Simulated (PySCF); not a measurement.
```xyz
9
charge 0, multiplicity 1
Si    1.3012    0.4681    0.6760
O    -0.2839    0.1945    0.6796
Ge   -1.3932   -0.2693   -0.5792
H     1.6905    1.7495   -0.2292
H     1.3639    0.7803    2.0242
H     2.0623   -0.5707    0.2015
H    -1.2758   -1.7068   -0.9603
H    -1.3185    0.6641   -1.9382
H    -2.9167   -0.0944   -0.1800
```

Geometry: a frame of a GFN2-xTB molecular-dynamics simulation, not a minimum.

Describe the molecule in this file.

The molecule is GeH₆OSi. As SMILES it reads `[SiH3][O][GeH3]`. Among its groups: Si–H bond, Si–O bond. Coordination, clear cases only: 1 O bent; 1 Ge tetrahedral.

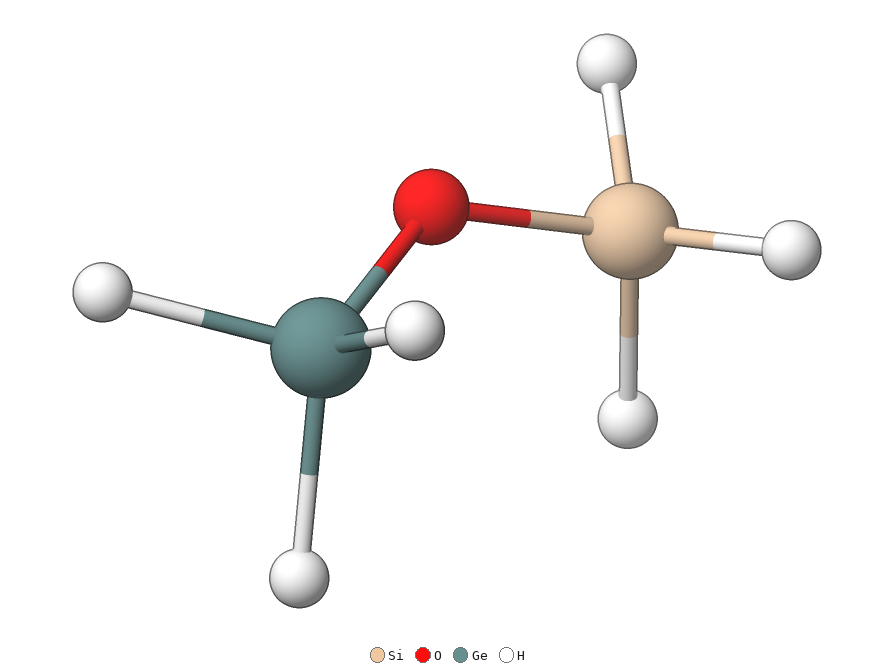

The TDDFT PBE0/def2-SVPD run behind this (9 atoms in its input) took 20 s (wall time) on one thread (processor not recorded).
